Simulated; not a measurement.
# C2H11BOSi2: molecular dynamics (part 1 of 3)

- system: C2H11BOSi2
- method: UKS BLYP/STO-3G

It belongs to a series of runs on one base structure; here: dynamics from the start. Figures and captions count atoms from 1; the log counts them from 0 in places.

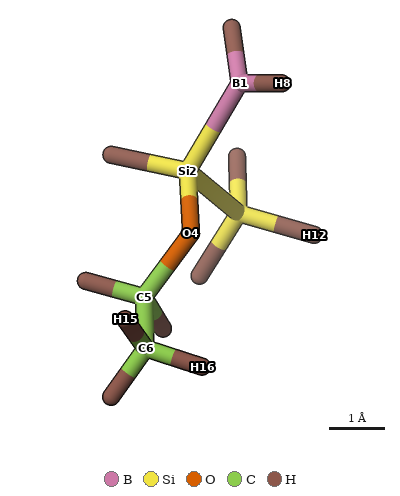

Figure 1. The input geometry (stick view, seen at an oblique angle; atoms are numbered from 1 in the order of the input).

## Input file
```yaml
crystal:
  periodic: [false, false, false]
  atoms:
    - { symbol: B, position_ang: [0.478098, -2.717172, -0.988649] }
    - { symbol: Si, position_ang: [0.738904, -0.911614, -0.270627] }
    - { symbol: Si, position_ang: [1.494325, 0.463988, -1.9586] }
    - { symbol: O, position_ang: [-0.781413, -0.396844, 0.44495] }
    - { symbol: C, position_ang: [-0.599243, 0.885323, 1.175875] }
    - { symbol: C, position_ang: [-1.96993, 1.247012, 1.860612] }
    - { symbol: H, position_ang: [1.405133, -3.399241, -1.253178] }
    - { symbol: H, position_ang: [-0.592593, -3.153643, -1.225867] }
    - { symbol: H, position_ang: [1.789099, -0.896407, 0.758123] }
    - { symbol: H, position_ang: [1.800318, 1.803526, -1.47563] }
    - { symbol: H, position_ang: [2.715232, -0.077554, -2.539077] }
    - { symbol: H, position_ang: [0.520007, 0.59624, -3.031907] }
    - { symbol: H, position_ang: [-0.303241, 1.730503, 0.492074] }
    - { symbol: H, position_ang: [0.197789, 0.818484, 1.969127] }
    - { symbol: H, position_ang: [-2.268788, 0.449375, 2.569559] }
    - { symbol: H, position_ang: [-2.765292, 1.355608, 1.096511] }
    - { symbol: H, position_ang: [-1.877305, 2.202017, 2.416804] }
magnetization:
  spin_polarized: true
basis:
  gaussian: { orbitals: STO-3G }
hamiltonian:
  xc: blyp
md:
  timestep: 0.5
  n_steps: 65
  ensemble: nve
  temperature: 300.0
  initial_velocities: maxwell_boltzmann
  seed: 593595
```

Machine: 1 thread of an x86-64 CPU, shared host.

Command:
```bash
dft run input.yaml --threads 1 --pin off --max-ram 2048MiB --backend cpu --events-out ev --progress --plain --runs-dir out
```

## Output
```
Engine: dft, x86_64-unknown-linux-gnu
Functional definition: BLYP
  parameter beta = 0.0042
  parameter a = 0.04918
  parameter b = 0.132
  parameter c = 0.2533
  parameter d = 0.349
  exchange = b88_x(beta = beta)
  correlation = lyp_c(a = a, b = b, c = c, d = d)
687 factors; integrals over basis functions are off by at most 1.5e-5 eV
mean field evaluation 1: about -20478.9399 eV, gradient 2.0e1 eV
mean field evaluation 2: about -20424.1377 eV, gradient 8.2e1 eV
mean field evaluation 4: about -20481.6870 eV, gradient 1.8e0 eV
mean field evaluation 8: about -20481.5589 eV, gradient 5.2e-2 eV
mean field evaluation 16: about -20471.1747 eV, gradient 2.7e1 eV
mean field -20481.55894147 eV, -752.6834081999 hartree, gradient 2.5e-5 eV, S^2 0.000000; 1 other end points of the search recorded, 0 dependent functions left out
the calculation of the forces begins
reference -20481.55927956 eV, -752.6834206242 hartree; 32, 32 occupied and 17, 17 virtual orbitals, 687 factors
md step     0: t =     0.00 fs  T =   300.0 K  F+E_penalty+E_count = -20481.55894147 eV  E_kin = 0.581670 eV  conserved = -20480.97727148 eV  (33 SCF iters)
these checks for a lower state are left out or cut short: starts, cluster_reference, orbital_swaps, neighbouring_geometries, increment
687 factors; integrals over basis functions are off by at most 1.4e-5 eV
mean field -20481.53813267 eV, -752.6826434905 hartree, gradient 1.7e-5 eV, S^2 0.000000; 0 other end points of the search recorded, 0 dependent functions left out
[... from here on the field's lines of each further geometry are left out, up to the last ...]
md step     1: t =     0.50 fs  T =   289.4 K  F+E_penalty+E_count = -20481.53813267 eV  E_kin = 0.561163 eV  conserved = -20480.97697012 eV  (26 SCF iters)
md step     2: t =     1.00 fs  T =   260.6 K  F+E_penalty+E_count = -20481.48114209 eV  E_kin = 0.505200 eV  conserved = -20480.97594247 eV  (26 SCF iters)
md step     3: t =     1.50 fs  T =   221.7 K  F+E_penalty+E_count = -20481.40434686 eV  E_kin = 0.429849 eV  conserved = -20480.97449825 eV  (26 SCF iters)
md step     4: t =     2.00 fs  T =   184.2 K  F+E_penalty+E_count = -20481.33031974 eV  E_kin = 0.357112 eV  conserved = -20480.97320770 eV  (21 SCF iters)
md step     5: t =     2.50 fs  T =   158.1 K  F+E_penalty+E_count = -20481.27909068 eV  E_kin = 0.306474 eV  conserved = -20480.97261642 eV  (22 SCF iters)
md step     6: t =     3.00 fs  T =   148.0 K  F+E_penalty+E_count = -20481.25992175 eV  E_kin = 0.287024 eV  conserved = -20480.97289791 eV  (21 SCF iters)
md step     7: t =     3.50 fs  T =   152.1 K  F+E_penalty+E_count = -20481.26865111 eV  E_kin = 0.294891 eV  conserved = -20480.97376052 eV  (22 SCF iters)
md step     8: t =     4.00 fs  T =   163.6 K  F+E_penalty+E_count = -20481.29192474 eV  E_kin = 0.317216 eV  conserved = -20480.97470838 eV  (22 SCF iters)
md step     9: t =     4.50 fs  T =   175.0 K  F+E_penalty+E_count = -20481.31464684 eV  E_kin = 0.339277 eV  conserved = -20480.97536970 eV  (22 SCF iters)
md step    10: t =     5.00 fs  T =   180.6 K  F+E_penalty+E_count = -20481.32584479 eV  E_kin = 0.350222 eV  conserved = -20480.97562282 eV  (26 SCF iters)
md step    11: t =     5.50 fs  T =   178.1 K  F+E_penalty+E_count = -20481.32086408 eV  E_kin = 0.345334 eV  conserved = -20480.97552988 eV  (26 SCF iters)
md step    12: t =     6.00 fs  T =   167.9 K  F+E_penalty+E_count = -20481.30068355 eV  E_kin = 0.325467 eV  conserved = -20480.97521622 eV  (22 SCF iters)
md step    13: t =     6.50 fs  T =   152.3 K  F+E_penalty+E_count = -20481.27007101 eV  E_kin = 0.295277 eV  conserved = -20480.97479441 eV  (22 SCF iters)
md step    14: t =     7.00 fs  T =   134.8 K  F+E_penalty+E_count = -20481.23576228 eV  E_kin = 0.261414 eV  conserved = -20480.97434842 eV  (22 SCF iters)
md step    15: t =     7.50 fs  T =   119.2 K  F+E_penalty+E_count = -20481.20500710 eV  E_kin = 0.231057 eV  conserved = -20480.97394999 eV  (22 SCF iters)
md step    16: t =     8.00 fs  T =   108.6 K  F+E_penalty+E_count = -20481.18431000 eV  E_kin = 0.210634 eV  conserved = -20480.97367565 eV  (22 SCF iters)
md step    17: t =     8.50 fs  T =   105.5 K  F+E_penalty+E_count = -20481.17812262 eV  E_kin = 0.204510 eV  conserved = -20480.97361269 eV  (22 SCF iters)
md step    18: t =     9.00 fs  T =   110.2 K  F+E_penalty+E_count = -20481.18748696 eV  E_kin = 0.213660 eV  conserved = -20480.97382704 eV  (22 SCF iters)
md step    19: t =     9.50 fs  T =   121.1 K  F+E_penalty+E_count = -20481.20910933 eV  E_kin = 0.234800 eV  conserved = -20480.97430949 eV  (22 SCF iters)
md step    20: t =    10.00 fs  T =   134.5 K  F+E_penalty+E_count = -20481.23567494 eV  E_kin = 0.260754 eV  conserved = -20480.97492133 eV  (22 SCF iters)
md step    21: t =    10.50 fs  T =   145.8 K  F+E_penalty+E_count = -20481.25809309 eV  E_kin = 0.282686 eV  conserved = -20480.97540696 eV  (22 SCF iters)
md step    22: t =    11.00 fs  T =   151.6 K  F+E_penalty+E_count = -20481.26940275 eV  E_kin = 0.293899 eV  conserved = -20480.97550405 eV  (22 SCF iters)
md step    23: t =    11.50 fs  T =   151.4 K  F+E_penalty+E_count = -20481.26858607 eV  E_kin = 0.293453 eV  conserved = -20480.97513324 eV  (22 SCF iters)
md step    24: t =    12.00 fs  T =   148.0 K  F+E_penalty+E_count = -20481.26153742 eV  E_kin = 0.287019 eV  conserved = -20480.97451847 eV  (22 SCF iters)
md step    25: t =    12.50 fs  T =   146.2 K  F+E_penalty+E_count = -20481.25756093 eV  E_kin = 0.283481 eV  conserved = -20480.97408026 eV  (22 SCF iters)
md step    26: t =    13.00 fs  T =   149.1 K  F+E_penalty+E_count = -20481.26313900 eV  E_kin = 0.289023 eV  conserved = -20480.97411596 eV  (21 SCF iters)
md step    27: t =    13.50 fs  T =   156.3 K  F+E_penalty+E_count = -20481.27757138 eV  E_kin = 0.303006 eV  conserved = -20480.97456567 eV  (22 SCF iters)
md step    28: t =    14.00 fs  T =   164.4 K  F+E_penalty+E_count = -20481.29381532 eV  E_kin = 0.318718 eV  conserved = -20480.97509772 eV  (34 SCF iters)
md step    29: t =    14.50 fs  T =   169.2 K  F+E_penalty+E_count = -20481.30337635 eV  E_kin = 0.327989 eV  conserved = -20480.97538765 eV  (22 SCF iters)
md step    30: t =    15.00 fs  T =   168.1 K  F+E_penalty+E_count = -20481.30126320 eV  E_kin = 0.325954 eV  conserved = -20480.97530964 eV  (22 SCF iters)
md step    31: t =    15.50 fs  T =   161.5 K  F+E_penalty+E_count = -20481.28811777 eV  E_kin = 0.313186 eV  conserved = -20480.97493207 eV  (22 SCF iters)
md step    32: t =    16.00 fs  T =   152.1 K  F+E_penalty+E_count = -20481.26935508 eV  E_kin = 0.294934 eV  conserved = -20480.97442080 eV  (22 SCF iters)
md step    33: t =    16.50 fs  T =   143.8 K  F+E_penalty+E_count = -20481.25268828 eV  E_kin = 0.278742 eV  conserved = -20480.97394618 eV  (22 SCF iters)
md step    34: t =    17.00 fs  T =   140.2 K  F+E_penalty+E_count = -20481.24545938 eV  E_kin = 0.271825 eV  conserved = -20480.97363431 eV  (22 SCF iters)
md step    35: t =    17.50 fs  T =   143.9 K  F+E_penalty+E_count = -20481.25258585 eV  E_kin = 0.279031 eV  conserved = -20480.97355447 eV  (22 SCF iters)
md step    36: t =    18.00 fs  T =   155.6 K  F+E_penalty+E_count = -20481.27537483 eV  E_kin = 0.301648 eV  conserved = -20480.97372698 eV  (22 SCF iters)
md step    37: t =    18.50 fs  T =   173.8 K  F+E_penalty+E_count = -20481.31113974 eV  E_kin = 0.337005 eV  conserved = -20480.97413461 eV  (22 SCF iters)
md step    38: t =    19.00 fs  T =   195.3 K  F+E_penalty+E_count = -20481.35347807 eV  E_kin = 0.378754 eV  conserved = -20480.97472424 eV  (22 SCF iters)
md step    39: t =    19.50 fs  T =   215.5 K  F+E_penalty+E_count = -20481.39318204 eV  E_kin = 0.417786 eV  conserved = -20480.97539570 eV  (26 SCF iters)
md step    40: t =    20.00 fs  T =   229.0 K  F+E_penalty+E_count = -20481.41993256 eV  E_kin = 0.443947 eV  conserved = -20480.97598516 eV  (26 SCF iters)
md step    41: t =    20.50 fs  T =   231.4 K  F+E_penalty+E_count = -20481.42496087 eV  E_kin = 0.448688 eV  conserved = -20480.97627303 eV  (26 SCF iters)
md step    42: t =    21.00 fs  T =   220.9 K  F+E_penalty+E_count = -20481.40444919 eV  E_kin = 0.428393 eV  conserved = -20480.97605572 eV  (27 SCF iters)
md step    43: t =    21.50 fs  T =   199.7 K  F+E_penalty+E_count = -20481.36249348 eV  E_kin = 0.387206 eV  conserved = -20480.97528717 eV  (27 SCF iters)
md step    44: t =    22.00 fs  T =   174.0 K  F+E_penalty+E_count = -20481.31152390 eV  E_kin = 0.337320 eV  conserved = -20480.97420424 eV  (27 SCF iters)
md step    45: t =    22.50 fs  T =   152.2 K  F+E_penalty+E_count = -20481.26846746 eV  E_kin = 0.295180 eV  conserved = -20480.97328730 eV  (22 SCF iters)
md step    46: t =    23.00 fs  T =   141.6 K  F+E_penalty+E_count = -20481.24746394 eV  E_kin = 0.274478 eV  conserved = -20480.97298616 eV  (22 SCF iters)
md step    47: t =    23.50 fs  T =   144.3 K  F+E_penalty+E_count = -20481.25315910 eV  E_kin = 0.279743 eV  conserved = -20480.97341585 eV  (22 SCF iters)
md step    48: t =    24.00 fs  T =   157.1 K  F+E_penalty+E_count = -20481.27894953 eV  E_kin = 0.304646 eV  conserved = -20480.97430367 eV  (22 SCF iters)
md step    49: t =    24.50 fs  T =   173.2 K  F+E_penalty+E_count = -20481.31098443 eV  E_kin = 0.335773 eV  conserved = -20480.97521150 eV  (22 SCF iters)
md step    50: t =    25.00 fs  T =   185.1 K  F+E_penalty+E_count = -20481.33477288 eV  E_kin = 0.358974 eV  conserved = -20480.97579884 eV  (22 SCF iters)
md step    51: t =    25.50 fs  T =   188.1 K  F+E_penalty+E_count = -20481.34054772 eV  E_kin = 0.364619 eV  conserved = -20480.97592890 eV  (27 SCF iters)
md step    52: t =    26.00 fs  T =   180.5 K  F+E_penalty+E_count = -20481.32559912 eV  E_kin = 0.349956 eV  conserved = -20480.97564278 eV  (27 SCF iters)
md step    53: t =    26.50 fs  T =   164.4 K  F+E_penalty+E_count = -20481.29382857 eV  E_kin = 0.318745 eV  conserved = -20480.97508344 eV  (22 SCF iters)
md step    54: t =    27.00 fs  T =   144.0 K  F+E_penalty+E_count = -20481.25361232 eV  E_kin = 0.279183 eV  conserved = -20480.97442981 eV  (22 SCF iters)
md step    55: t =    27.50 fs  T =   124.4 K  F+E_penalty+E_count = -20481.21501471 eV  E_kin = 0.241167 eV  conserved = -20480.97384725 eV  (22 SCF iters)
md step    56: t =    28.00 fs  T =   110.2 K  F+E_penalty+E_count = -20481.18711863 eV  E_kin = 0.213652 eV  conserved = -20480.97346622 eV  (22 SCF iters)
md step    57: t =    28.50 fs  T =   104.5 K  F+E_penalty+E_count = -20481.17592619 eV  E_kin = 0.202564 eV  conserved = -20480.97336209 eV  (22 SCF iters)
md step    58: t =    29.00 fs  T =   108.1 K  F+E_penalty+E_count = -20481.18311700 eV  E_kin = 0.209566 eV  conserved = -20480.97355127 eV  (34 SCF iters)
md step    59: t =    29.50 fs  T =   119.6 K  F+E_penalty+E_count = -20481.20578680 eV  E_kin = 0.231801 eV  conserved = -20480.97398611 eV  (22 SCF iters)
md step    60: t =    30.00 fs  T =   135.5 K  F+E_penalty+E_count = -20481.23723561 eV  E_kin = 0.262680 eV  conserved = -20480.97455513 eV  (22 SCF iters)
md step    61: t =    30.50 fs  T =   151.5 K  F+E_penalty+E_count = -20481.26878095 eV  E_kin = 0.293690 eV  conserved = -20480.97509097 eV  (22 SCF iters)
md step    62: t =    31.00 fs  T =   163.5 K  F+E_penalty+E_count = -20481.29238317 eV  E_kin = 0.316969 eV  conserved = -20480.97541461 eV  (22 SCF iters)
md step    63: t =    31.50 fs  T =   169.2 K  F+E_penalty+E_count = -20481.30340233 eV  E_kin = 0.327994 eV  conserved = -20480.97540821 eV  (22 SCF iters)
md step    64: t =    32.00 fs  T =   168.8 K  F+E_penalty+E_count = -20481.30230027 eV  E_kin = 0.327198 eV  conserved = -20480.97510244 eV  (22 SCF iters)
the calculation of the forces begins
reference -20481.29438016 eV, -752.6736857511 hartree; 32, 32 occupied and 17, 17 virtual orbitals, 688 factors
688 factors; integrals over basis functions are off by at most 2.4e-5 eV
mean field evaluation 480: about -20477.5074 eV, gradient 8.7e0 eV
mean field -20481.29404418 eV, -752.6736734037 hartree, gradient 2.6e-5 eV, S^2 0.000000; 2 other end points of the search recorded, 0 dependent functions left out
the calculation of the forces begins
reference -20481.29438016 eV, -752.6736857511 hartree; 32, 32 occupied and 17, 17 virtual orbitals, 688 factors
md step    65: t =    32.50 fs  T =   164.7 K  F+E_penalty+E_count = -20481.29404418 eV  E_kin = 0.319349 eV  conserved = -20480.97469566 eV  (34 SCF iters)
```

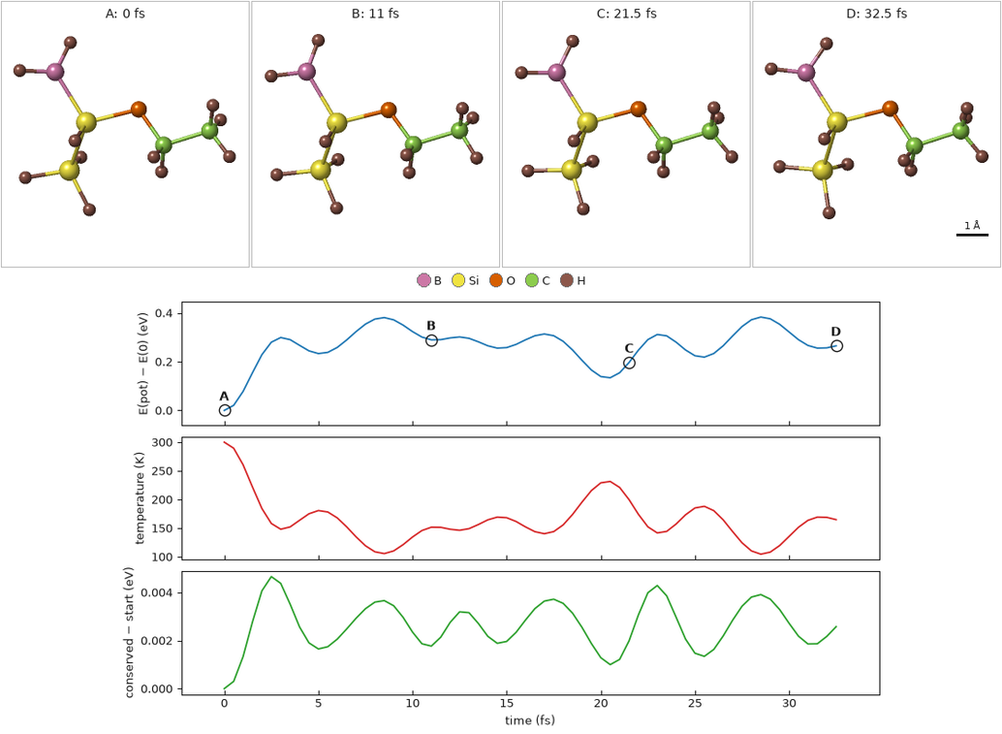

Figure 2. Frames of the molecular dynamics (ball-and-stick, seen at a tilt) above the curves, on which the letters mark them. The trajectory kept here has 66 frames over 32.5 fs. The temperature starts at 300 K, ranges from 104 to 300 K and averages 163 K over the second half. The potential energy ends 0.265 eV above its first value. The conserved quantity stays within 0.0047 eV. After an unweighted best fit of the last frame on the first, the root-mean-square displacement is 0.25 Å, and H12 has moved furthest (0.56 Å).

```
Total energy: -20481.29438016 eV, -752.6736857511 hartree
Atom 0 at     0.501341    -2.702379    -1.018334 Å, force    -0.827942     0.413779     0.618316 eV/Å
Atom 1 at     0.767231    -0.934591    -0.256414 Å, force    -0.530144     0.386545    -0.108964 eV/Å
Atom 2 at     1.461836     0.477820    -1.919990 Å, force    -0.014787     0.466745    -0.422890 eV/Å
Atom 3 at    -0.790913    -0.417274     0.452639 Å, force     0.927322    -0.043264     0.362718 eV/Å
Atom 4 at    -0.570724     0.899163     1.163407 Å, force    -0.518490    -0.313298    -0.776875 eV/Å
Atom 5 at    -1.977490     1.256651     1.804382 Å, force     1.430563     1.148648    -1.523378 eV/Å
Atom 6 at     1.269702    -3.369057    -1.553988 Å, force     0.769581    -0.391719    -0.401516 eV/Å
Atom 7 at    -0.585320    -3.112677    -0.911454 Å, force    -0.387681    -0.404685    -0.180389 eV/Å
Atom 8 at     1.816062    -0.976924     0.748637 Å, force     0.257727     0.075266     0.314248 eV/Å
Atom 9 at     2.219445     1.642335    -1.448126 Å, force    -0.121192    -0.213540    -0.014836 eV/Å
Atom 10 at     2.330943    -0.251607    -2.841515 Å, force    -0.068551     0.088670     0.058084 eV/Å
Atom 11 at     0.329940     1.000004    -2.710504 Å, force     0.333683    -0.202750     0.251844 eV/Å
Atom 12 at    -0.306533     1.670986     0.380651 Å, force    -0.142641     0.197280     0.340817 eV/Å
Atom 13 at     0.269909     0.909827     1.901935 Å, force    -0.017072    -0.225488     0.306609 eV/Å
Atom 14 at    -2.294589     0.589468     2.560173 Å, force    -0.358800    -1.606116     1.524805 eV/Å
Atom 15 at    -2.675201     1.197298     0.971965 Å, force    -0.795516     0.120424    -0.412089 eV/Å
Atom 16 at    -1.986259     2.269911     2.221873 Å, force     0.063940     0.503502     0.063495 eV/Å
Dipole moment:     0.132025     0.125010     0.091140 e Å
```

## Trajectory as extended XYZ (Å, eV, eV/Å), 28 of the 66 frames kept, from step=0 to step=65
```
17
Properties=species:S:1:pos:R:3:forces:R:3 step=0 time_fs=0.0 energy=-20481.55894 temperature=300.0
B     0.4781   -2.7172   -0.9886   -0.0008   0.0012   0.0027
Si    0.7389   -0.9116   -0.2706    0.0064  -0.0017  -0.0074
Si    1.4943    0.4640   -1.9586    0.0001  -0.0011   0.0036
O    -0.7814   -0.3968    0.4450   -0.0067   0.0042   0.0033
C    -0.5992    0.8853    1.1759   -0.0014  -0.0035  -0.0006
C    -1.9699    1.2470    1.8606    0.0000   0.0006   0.0000
H     1.4051   -3.3992   -1.2532    0.0003  -0.0008  -0.0004
H    -0.5926   -3.1536   -1.2259   -0.0013  -0.0004  -0.0005
H     1.7891   -0.8964    0.7581    0.0024   0.0008   0.0017
H     1.8003    1.8035   -1.4756    0.0003   0.0015   0.0002
H     2.7152   -0.0776   -2.5391    0.0006  -0.0008  -0.0011
H     0.5200    0.5962   -3.0319   -0.0002   0.0009  -0.0018
H    -0.3032    1.7305    0.4921    0.0002  -0.0013  -0.0008
H     0.1978    0.8185    1.9691    0.0000   0.0008  -0.0002
H    -2.2688    0.4494    2.5696    0.0002  -0.0002   0.0005
H    -2.7653    1.3556    1.0965    0.0002  -0.0005   0.0004
H    -1.8773    2.2020    2.4168   -0.0004   0.0002   0.0004
```

Timing: the BLYP/STO-3G dynamics run behind this (17 atoms in its input) took 12 min (wall time) on one thread (processor not recorded). The program was a development build.
